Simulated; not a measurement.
**Run report: Si$_{3}$H$_{6}$ClF, molecular dynamics (part 1 of 6)**

System: Si$_{3}$H$_{6}$ClF, SMILES F[SiH]([SiH3])[SiH2]Cl.
Method: RKS PBE0/STO-3G.

It belongs to a series of runs on one base structure; here: dynamics from the start. Figures and captions count atoms from 1; the log counts them from 0 in places.

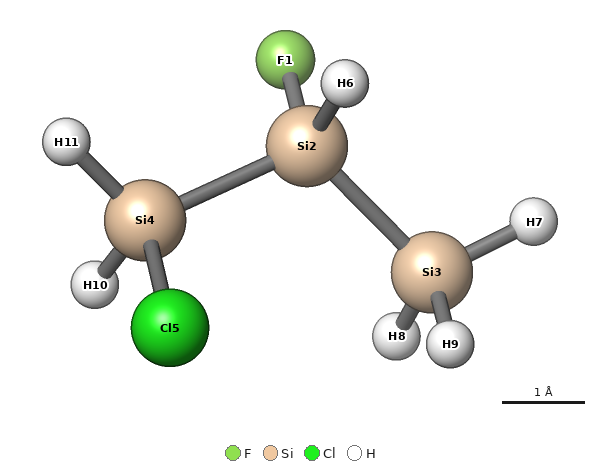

*The input geometry (ball-and-stick view, seen at a tilt; atoms are numbered from 1 in the order of the input).*

Bond lengths as drawn: Cl–Si 2.11 Å, F–Si 1.66 Å, H–Si 1.44 to 1.45 Å and Si–Si 2.26 to 2.28 Å.

**Input file**
```yaml
crystal:
  periodic: [false, false, false]
  atoms:
    - { symbol: F, position_ang: [-2.165033, -0.811516, -0.601701] }
    - { symbol: Si, position_ang: [-0.919468, 0.171633, -0.122883] }
    - { symbol: Si, position_ang: [0.601776, 0.456847, -1.76833] }
    - { symbol: Si, position_ang: [-0.005872, -0.693676, 1.775001] }
    - { symbol: Cl, position_ang: [1.552933, 0.569389, 2.429719] }
    - { symbol: H, position_ang: [-1.496356, 1.45512, 0.237278] }
    - { symbol: H, position_ang: [-0.017612, 1.031995, -2.938444] }
    - { symbol: H, position_ang: [1.198472, -0.802057, -2.145124] }
    - { symbol: H, position_ang: [1.650199, 1.342639, -1.322558] }
    - { symbol: H, position_ang: [0.599727, -1.996673, 1.593891] }
    - { symbol: H, position_ang: [-0.933465, -0.780499, 2.88355] }
basis:
  gaussian: { orbitals: STO-3G }
hamiltonian:
  xc: pbe0
md:
  timestep: 1.0
  n_steps: 368
  ensemble: nvt_langevin
  temperature: 300.0
  initial_velocities: maxwell_boltzmann
  seed: 549605
  friction: 0.005
scf:
  lower_state_search: "off"
```

Machine: 1 thread of Intel Xeon (Emerald Rapids), 12 GiB of memory available, shared host.

Launched with:
```bash
dft run input.yaml --threads 1 --pin off --max-ram 2048MiB --backend cpu --events-out ev --progress --plain --runs-dir out
```

**What the program printed**
```
Engine: dft, x86_64-unknown-linux-gnu
Functional definition: PBE0
  parameter a = 0.25
  parameter kappa = 0.804
  parameter beta = 0.06672455060314922
  exchange = (1 - a)*pbe_x(kappa = kappa, mu = beta*pi^2/3) + a*exact_x
  correlation = pbe_c(beta = beta)
these checks for a lower state are left out or cut short: stability, starts, cluster_reference, orbital_swaps, neighbouring_geometries, increment
607 factors; integrals over basis functions are off by at most 9.2e-6 eV
mean field evaluation 1: about -38504.1496 eV, gradient 2.8e1 eV
mean field evaluation 2: about -38504.0120 eV, gradient 3.2e1 eV
mean field evaluation 4: about -38507.3634 eV, gradient 7.3e-1 eV
mean field evaluation 8: about -38507.3488 eV, gradient 5.6e-3 eV
mean field -38507.34879936 eV, -1415.1189671579 hartree, gradient 2.1e-6 eV, S^2 0.000000; 0 other end points of the search recorded, 0 dependent functions left out
the calculation of the forces begins
reference -38507.34881671 eV, -1415.1189677954 hartree; 37, 37 occupied and 10, 10 virtual orbitals, 607 factors
md step     0: t =     0.00 fs  T =   272.7 K  F+E_penalty+E_count = -38507.34879936 eV  E_kin = 0.387780 eV  (12 SCF iters)
these checks for a lower state are left out or cut short: stability, starts, cluster_reference, orbital_swaps, neighbouring_geometries, increment
607 factors; integrals over basis functions are off by at most 9.3e-6 eV
mean field evaluation 16: about -38507.3364 eV, gradient 2.2e-3 eV
mean field -38507.32042087 eV, -1415.1179242677 hartree, gradient 1.2e-6 eV, S^2 0.000000; 0 other end points of the search recorded, 0 dependent functions left out
the calculation of the forces begins
reference -38507.32043822 eV, -1415.1179249052 hartree; 37, 37 occupied and 10, 10 virtual orbitals, 607 factors
md step     1: t =     1.00 fs  T =   260.2 K  F+E_penalty+E_count = -38507.32042087 eV  E_kin = 0.370015 eV  (18 SCF iters)
[... from here on the SCF iterations and repeated set-up lines of each step are left out, up to the last step ...]
md step     2: t =     2.00 fs  T =   225.5 K  F+E_penalty+E_count = -38507.25790361 eV  E_kin = 0.320626 eV  (18 SCF iters)
md step     3: t =     3.00 fs  T =   208.0 K  F+E_penalty+E_count = -38507.21856409 eV  E_kin = 0.295806 eV  (17 SCF iters)
md step     4: t =     4.00 fs  T =   212.3 K  F+E_penalty+E_count = -38507.22145361 eV  E_kin = 0.301916 eV  (18 SCF iters)
md step     5: t =     5.00 fs  T =   216.6 K  F+E_penalty+E_count = -38507.23212168 eV  E_kin = 0.307944 eV  (18 SCF iters)
md step     6: t =     6.00 fs  T =   194.1 K  F+E_penalty+E_count = -38507.21340514 eV  E_kin = 0.275957 eV  (18 SCF iters)
md step     7: t =     7.00 fs  T =   163.7 K  F+E_penalty+E_count = -38507.16423773 eV  E_kin = 0.232701 eV  (18 SCF iters)
md step     8: t =     8.00 fs  T =   134.5 K  F+E_penalty+E_count = -38507.11245118 eV  E_kin = 0.191252 eV  (18 SCF iters)
md step     9: t =     9.00 fs  T =   110.7 K  F+E_penalty+E_count = -38507.08874905 eV  E_kin = 0.157389 eV  (18 SCF iters)
md step    10: t =    10.00 fs  T =   121.9 K  F+E_penalty+E_count = -38507.10776952 eV  E_kin = 0.173383 eV  (18 SCF iters)
md step    11: t =    11.00 fs  T =   162.8 K  F+E_penalty+E_count = -38507.15274106 eV  E_kin = 0.231425 eV  (18 SCF iters)
md step    12: t =    12.00 fs  T =   177.3 K  F+E_penalty+E_count = -38507.18408756 eV  E_kin = 0.252146 eV  (18 SCF iters)
md step    13: t =    13.00 fs  T =   163.1 K  F+E_penalty+E_count = -38507.17645400 eV  E_kin = 0.231909 eV  (18 SCF iters)
md step    14: t =    14.00 fs  T =   152.2 K  F+E_penalty+E_count = -38507.14334582 eV  E_kin = 0.216390 eV  (18 SCF iters)
md step    15: t =    15.00 fs  T =   135.0 K  F+E_penalty+E_count = -38507.12578375 eV  E_kin = 0.191923 eV  (18 SCF iters)
md step    16: t =    16.00 fs  T =   156.6 K  F+E_penalty+E_count = -38507.15174321 eV  E_kin = 0.222733 eV  (18 SCF iters)
md step    17: t =    17.00 fs  T =   175.5 K  F+E_penalty+E_count = -38507.19711808 eV  E_kin = 0.249467 eV  (18 SCF iters)
md step    18: t =    18.00 fs  T =   198.0 K  F+E_penalty+E_count = -38507.21885554 eV  E_kin = 0.281466 eV  (17 SCF iters)
md step    19: t =    19.00 fs  T =   191.3 K  F+E_penalty+E_count = -38507.19879221 eV  E_kin = 0.271974 eV  (17 SCF iters)
md step    20: t =    20.00 fs  T =   164.6 K  F+E_penalty+E_count = -38507.15877280 eV  E_kin = 0.234056 eV  (18 SCF iters)
md step    21: t =    21.00 fs  T =   152.4 K  F+E_penalty+E_count = -38507.12969307 eV  E_kin = 0.216708 eV  (18 SCF iters)
md step    22: t =    22.00 fs  T =   157.7 K  F+E_penalty+E_count = -38507.13258196 eV  E_kin = 0.224210 eV  (18 SCF iters)
md step    23: t =    23.00 fs  T =   176.8 K  F+E_penalty+E_count = -38507.16410101 eV  E_kin = 0.251352 eV  (18 SCF iters)
md step    24: t =    24.00 fs  T =   209.0 K  F+E_penalty+E_count = -38507.19754945 eV  E_kin = 0.297214 eV  (18 SCF iters)
md step    25: t =    25.00 fs  T =   206.3 K  F+E_penalty+E_count = -38507.20058739 eV  E_kin = 0.293305 eV  (18 SCF iters)
md step    26: t =    26.00 fs  T =   180.0 K  F+E_penalty+E_count = -38507.16962244 eV  E_kin = 0.255985 eV  (18 SCF iters)
md step    27: t =    27.00 fs  T =   155.5 K  F+E_penalty+E_count = -38507.13868060 eV  E_kin = 0.221129 eV  (18 SCF iters)
md step    28: t =    28.00 fs  T =   161.4 K  F+E_penalty+E_count = -38507.14760551 eV  E_kin = 0.229527 eV  (18 SCF iters)
md step    29: t =    29.00 fs  T =   193.0 K  F+E_penalty+E_count = -38507.19276476 eV  E_kin = 0.274471 eV  (18 SCF iters)
md step    30: t =    30.00 fs  T =   215.0 K  F+E_penalty+E_count = -38507.23202488 eV  E_kin = 0.305706 eV  (17 SCF iters)
md step    31: t =    31.00 fs  T =   217.4 K  F+E_penalty+E_count = -38507.22962561 eV  E_kin = 0.309124 eV  (18 SCF iters)
md step    32: t =    32.00 fs  T =   183.9 K  F+E_penalty+E_count = -38507.18771721 eV  E_kin = 0.261458 eV  (18 SCF iters)
md step    33: t =    33.00 fs  T =   158.5 K  F+E_penalty+E_count = -38507.15099518 eV  E_kin = 0.225323 eV  (18 SCF iters)
md step    34: t =    34.00 fs  T =   155.3 K  F+E_penalty+E_count = -38507.15074872 eV  E_kin = 0.220788 eV  (18 SCF iters)
md step    35: t =    35.00 fs  T =   171.1 K  F+E_penalty+E_count = -38507.18451632 eV  E_kin = 0.243283 eV  (18 SCF iters)
md step    36: t =    36.00 fs  T =   197.0 K  F+E_penalty+E_count = -38507.21663196 eV  E_kin = 0.280142 eV  (18 SCF iters)
md step    37: t =    37.00 fs  T =   184.0 K  F+E_penalty+E_count = -38507.20798451 eV  E_kin = 0.261642 eV  (18 SCF iters)
md step    38: t =    38.00 fs  T =   150.3 K  F+E_penalty+E_count = -38507.16075603 eV  E_kin = 0.213712 eV  (18 SCF iters)
md step    39: t =    39.00 fs  T =   120.0 K  F+E_penalty+E_count = -38507.11696804 eV  E_kin = 0.170667 eV  (18 SCF iters)
md step    40: t =    40.00 fs  T =   130.6 K  F+E_penalty+E_count = -38507.11687699 eV  E_kin = 0.185721 eV  (18 SCF iters)
md step    41: t =    41.00 fs  T =   156.3 K  F+E_penalty+E_count = -38507.15673720 eV  E_kin = 0.222200 eV  (18 SCF iters)
md step    42: t =    42.00 fs  T =   178.1 K  F+E_penalty+E_count = -38507.19127369 eV  E_kin = 0.253205 eV  (18 SCF iters)
md step    43: t =    43.00 fs  T =   171.3 K  F+E_penalty+E_count = -38507.18574358 eV  E_kin = 0.243513 eV  (18 SCF iters)
md step    44: t =    44.00 fs  T =   147.0 K  F+E_penalty+E_count = -38507.14538393 eV  E_kin = 0.208998 eV  (18 SCF iters)
md step    45: t =    45.00 fs  T =   118.4 K  F+E_penalty+E_count = -38507.10374298 eV  E_kin = 0.168346 eV  (18 SCF iters)
md step    46: t =    46.00 fs  T =   131.2 K  F+E_penalty+E_count = -38507.10131551 eV  E_kin = 0.186524 eV  (18 SCF iters)
md step    47: t =    47.00 fs  T =   167.2 K  F+E_penalty+E_count = -38507.14224931 eV  E_kin = 0.237732 eV  (18 SCF iters)
md step    48: t =    48.00 fs  T =   181.1 K  F+E_penalty+E_count = -38507.18192122 eV  E_kin = 0.257516 eV  (18 SCF iters)
md step    49: t =    49.00 fs  T =   193.0 K  F+E_penalty+E_count = -38507.17574190 eV  E_kin = 0.274435 eV  (18 SCF iters)
md step    50: t =    50.00 fs  T =   162.7 K  F+E_penalty+E_count = -38507.11881451 eV  E_kin = 0.231321 eV  (18 SCF iters)
md step    51: t =    51.00 fs  T =   121.1 K  F+E_penalty+E_count = -38507.05417954 eV  E_kin = 0.172207 eV  (18 SCF iters)
md step    52: t =    52.00 fs  T =   115.0 K  F+E_penalty+E_count = -38507.03336462 eV  E_kin = 0.163485 eV  (18 SCF iters)
md step    53: t =    53.00 fs  T =   135.5 K  F+E_penalty+E_count = -38507.06532704 eV  E_kin = 0.192670 eV  (18 SCF iters)
md step    54: t =    54.00 fs  T =   166.0 K  F+E_penalty+E_count = -38507.10726272 eV  E_kin = 0.236058 eV  (18 SCF iters)
md step    55: t =    55.00 fs  T =   170.9 K  F+E_penalty+E_count = -38507.11662807 eV  E_kin = 0.243011 eV  (18 SCF iters)
md step    56: t =    56.00 fs  T =   162.6 K  F+E_penalty+E_count = -38507.08548520 eV  E_kin = 0.231161 eV  (18 SCF iters)
md step    57: t =    57.00 fs  T =   137.1 K  F+E_penalty+E_count = -38507.04116179 eV  E_kin = 0.194907 eV  (18 SCF iters)
md step    58: t =    58.00 fs  T =   126.6 K  F+E_penalty+E_count = -38507.03125862 eV  E_kin = 0.180009 eV  (18 SCF iters)
md step    59: t =    59.00 fs  T =   151.0 K  F+E_penalty+E_count = -38507.07947847 eV  E_kin = 0.214743 eV  (18 SCF iters)
md step    60: t =    60.00 fs  T =   193.7 K  F+E_penalty+E_count = -38507.14705976 eV  E_kin = 0.275395 eV  (18 SCF iters)
md step    61: t =    61.00 fs  T =   190.1 K  F+E_penalty+E_count = -38507.17385537 eV  E_kin = 0.270245 eV  (18 SCF iters)
md step    62: t =    62.00 fs  T =   180.9 K  F+E_penalty+E_count = -38507.15005393 eV  E_kin = 0.257210 eV  (18 SCF iters)
md step    63: t =    63.00 fs  T =   155.7 K  F+E_penalty+E_count = -38507.11342744 eV  E_kin = 0.221399 eV  (18 SCF iters)
md step    64: t =    64.00 fs  T =   144.4 K  F+E_penalty+E_count = -38507.10340487 eV  E_kin = 0.205287 eV  (18 SCF iters)
md step    65: t =    65.00 fs  T =   151.1 K  F+E_penalty+E_count = -38507.12241341 eV  E_kin = 0.214891 eV  (17 SCF iters)
md step    66: t =    66.00 fs  T =   179.3 K  F+E_penalty+E_count = -38507.15343014 eV  E_kin = 0.254888 eV  (18 SCF iters)
md step    67: t =    67.00 fs  T =   210.5 K  F+E_penalty+E_count = -38507.17605694 eV  E_kin = 0.299369 eV  (18 SCF iters)
md step    68: t =    68.00 fs  T =   215.8 K  F+E_penalty+E_count = -38507.16581858 eV  E_kin = 0.306892 eV  (18 SCF iters)
md step    69: t =    69.00 fs  T =   196.5 K  F+E_penalty+E_count = -38507.13278013 eV  E_kin = 0.279351 eV  (17 SCF iters)
md step    70: t =    70.00 fs  T =   182.3 K  F+E_penalty+E_count = -38507.11858552 eV  E_kin = 0.259267 eV  (18 SCF iters)
md step    71: t =    71.00 fs  T =   214.3 K  F+E_penalty+E_count = -38507.14106879 eV  E_kin = 0.304660 eV  (18 SCF iters)
md step    72: t =    72.00 fs  T =   227.8 K  F+E_penalty+E_count = -38507.17692844 eV  E_kin = 0.323933 eV  (18 SCF iters)
md step    73: t =    73.00 fs  T =   221.2 K  F+E_penalty+E_count = -38507.19536539 eV  E_kin = 0.314455 eV  (18 SCF iters)
md step    74: t =    74.00 fs  T =   229.5 K  F+E_penalty+E_count = -38507.18559582 eV  E_kin = 0.326278 eV  (18 SCF iters)
md step    75: t =    75.00 fs  T =   207.7 K  F+E_penalty+E_count = -38507.15613293 eV  E_kin = 0.295344 eV  (18 SCF iters)
md step    76: t =    76.00 fs  T =   183.3 K  F+E_penalty+E_count = -38507.12337531 eV  E_kin = 0.260590 eV  (18 SCF iters)
md step    77: t =    77.00 fs  T =   172.9 K  F+E_penalty+E_count = -38507.10884351 eV  E_kin = 0.245880 eV  (17 SCF iters)
md step    78: t =    78.00 fs  T =   178.5 K  F+E_penalty+E_count = -38507.11593494 eV  E_kin = 0.253798 eV  (18 SCF iters)
md step    79: t =    79.00 fs  T =   178.0 K  F+E_penalty+E_count = -38507.12181213 eV  E_kin = 0.253100 eV  (18 SCF iters)
md step    80: t =    80.00 fs  T =   173.5 K  F+E_penalty+E_count = -38507.10816562 eV  E_kin = 0.246681 eV  (18 SCF iters)
md step    81: t =    81.00 fs  T =   156.4 K  F+E_penalty+E_count = -38507.07930083 eV  E_kin = 0.222440 eV  (18 SCF iters)
md step    82: t =    82.00 fs  T =   149.5 K  F+E_penalty+E_count = -38507.04988203 eV  E_kin = 0.212612 eV  (18 SCF iters)
md step    83: t =    83.00 fs  T =   135.3 K  F+E_penalty+E_count = -38507.03873665 eV  E_kin = 0.192316 eV  (18 SCF iters)
md step    84: t =    84.00 fs  T =   149.2 K  F+E_penalty+E_count = -38507.05350190 eV  E_kin = 0.212188 eV  (18 SCF iters)
md step    85: t =    85.00 fs  T =   158.8 K  F+E_penalty+E_count = -38507.07101177 eV  E_kin = 0.225818 eV  (18 SCF iters)
md step    86: t =    86.00 fs  T =   158.8 K  F+E_penalty+E_count = -38507.07414392 eV  E_kin = 0.225772 eV  (18 SCF iters)
md step    87: t =    87.00 fs  T =   155.1 K  F+E_penalty+E_count = -38507.06261836 eV  E_kin = 0.220512 eV  (17 SCF iters)
md step    88: t =    88.00 fs  T =   156.1 K  F+E_penalty+E_count = -38507.05451707 eV  E_kin = 0.221990 eV  (17 SCF iters)
md step    89: t =    89.00 fs  T =   164.9 K  F+E_penalty+E_count = -38507.06160926 eV  E_kin = 0.234526 eV  (17 SCF iters)
md step    90: t =    90.00 fs  T =   180.9 K  F+E_penalty+E_count = -38507.08490549 eV  E_kin = 0.257227 eV  (16 SCF iters)
md step    91: t =    91.00 fs  T =   203.4 K  F+E_penalty+E_count = -38507.10663085 eV  E_kin = 0.289266 eV  (17 SCF iters)
md step    92: t =    92.00 fs  T =   208.0 K  F+E_penalty+E_count = -38507.11172835 eV  E_kin = 0.295751 eV  (17 SCF iters)
md step    93: t =    93.00 fs  T =   205.9 K  F+E_penalty+E_count = -38507.10401888 eV  E_kin = 0.292793 eV  (17 SCF iters)
md step    94: t =    94.00 fs  T =   190.4 K  F+E_penalty+E_count = -38507.09654304 eV  E_kin = 0.270734 eV  (17 SCF iters)
md step    95: t =    95.00 fs  T =   193.8 K  F+E_penalty+E_count = -38507.09834586 eV  E_kin = 0.275514 eV  (16 SCF iters)
md step    96: t =    96.00 fs  T =   185.0 K  F+E_penalty+E_count = -38507.10556392 eV  E_kin = 0.263016 eV  (18 SCF iters)
md step    97: t =    97.00 fs  T =   189.2 K  F+E_penalty+E_count = -38507.11078433 eV  E_kin = 0.269001 eV  (18 SCF iters)
md step    98: t =    98.00 fs  T =   200.0 K  F+E_penalty+E_count = -38507.10817199 eV  E_kin = 0.284427 eV  (18 SCF iters)
md step    99: t =    99.00 fs  T =   195.7 K  F+E_penalty+E_count = -38507.09288057 eV  E_kin = 0.278289 eV  (18 SCF iters)
md step   100: t =   100.00 fs  T =   181.2 K  F+E_penalty+E_count = -38507.07843306 eV  E_kin = 0.257614 eV  (18 SCF iters)
md step   101: t =   101.00 fs  T =   182.5 K  F+E_penalty+E_count = -38507.07376575 eV  E_kin = 0.259534 eV  (17 SCF iters)
md step   102: t =   102.00 fs  T =   189.2 K  F+E_penalty+E_count = -38507.07053045 eV  E_kin = 0.269052 eV  (18 SCF iters)
md step   103: t =   103.00 fs  T =   177.5 K  F+E_penalty+E_count = -38507.06622556 eV  E_kin = 0.252330 eV  (18 SCF iters)
md step   104: t =   104.00 fs  T =   175.8 K  F+E_penalty+E_count = -38507.06514097 eV  E_kin = 0.250016 eV  (18 SCF iters)
md step   105: t =   105.00 fs  T =   169.7 K  F+E_penalty+E_count = -38507.06535470 eV  E_kin = 0.241288 eV  (18 SCF iters)
md step   106: t =   106.00 fs  T =   167.3 K  F+E_penalty+E_count = -38507.06666162 eV  E_kin = 0.237851 eV  (18 SCF iters)
md step   107: t =   107.00 fs  T =   167.9 K  F+E_penalty+E_count = -38507.06870777 eV  E_kin = 0.238724 eV  (18 SCF iters)
md step   108: t =   108.00 fs  T =   175.2 K  F+E_penalty+E_count = -38507.07424149 eV  E_kin = 0.249045 eV  (18 SCF iters)
md step   109: t =   109.00 fs  T =   168.8 K  F+E_penalty+E_count = -38507.08313504 eV  E_kin = 0.239941 eV  (17 SCF iters)
md step   110: t =   110.00 fs  T =   160.3 K  F+E_penalty+E_count = -38507.08639051 eV  E_kin = 0.227981 eV  (17 SCF iters)
md step   111: t =   111.00 fs  T =   142.7 K  F+E_penalty+E_count = -38507.07662733 eV  E_kin = 0.202831 eV  (17 SCF iters)
md step   112: t =   112.00 fs  T =   131.3 K  F+E_penalty+E_count = -38507.06273839 eV  E_kin = 0.186693 eV  (17 SCF iters)
md step   113: t =   113.00 fs  T =   138.1 K  F+E_penalty+E_count = -38507.06776692 eV  E_kin = 0.196402 eV  (17 SCF iters)
md step   114: t =   114.00 fs  T =   153.9 K  F+E_penalty+E_count = -38507.08970489 eV  E_kin = 0.218848 eV  (17 SCF iters)
md step   115: t =   115.00 fs  T =   169.1 K  F+E_penalty+E_count = -38507.10175870 eV  E_kin = 0.240455 eV  (17 SCF iters)
md step   116: t =   116.00 fs  T =   157.1 K  F+E_penalty+E_count = -38507.08724497 eV  E_kin = 0.223384 eV  (17 SCF iters)
md step   117: t =   117.00 fs  T =   142.5 K  F+E_penalty+E_count = -38507.06090966 eV  E_kin = 0.202665 eV  (17 SCF iters)
md step   118: t =   118.00 fs  T =   130.8 K  F+E_penalty+E_count = -38507.04190568 eV  E_kin = 0.185937 eV  (17 SCF iters)
md step   119: t =   119.00 fs  T =   126.7 K  F+E_penalty+E_count = -38507.04553338 eV  E_kin = 0.180079 eV  (17 SCF iters)
md step   120: t =   120.00 fs  T =   129.9 K  F+E_penalty+E_count = -38507.06888892 eV  E_kin = 0.184766 eV  (17 SCF iters)
md step   121: t =   121.00 fs  T =   142.2 K  F+E_penalty+E_count = -38507.09686091 eV  E_kin = 0.202238 eV  (17 SCF iters)
md step   122: t =   122.00 fs  T =   158.0 K  F+E_penalty+E_count = -38507.11244593 eV  E_kin = 0.224688 eV  (17 SCF iters)
md step   123: t =   123.00 fs  T =   159.2 K  F+E_penalty+E_count = -38507.10286702 eV  E_kin = 0.226419 eV  (18 SCF iters)
md step   124: t =   124.00 fs  T =   145.9 K  F+E_penalty+E_count = -38507.08814504 eV  E_kin = 0.207505 eV  (18 SCF iters)
```

The PBE0/STO-3G dynamics run behind this (11 atoms in its input) took 11 min of wall time on one thread of Intel Xeon Platinum 8559C (Emerald Rapids). The machine was shared, so the time is rough. The program was a development build.
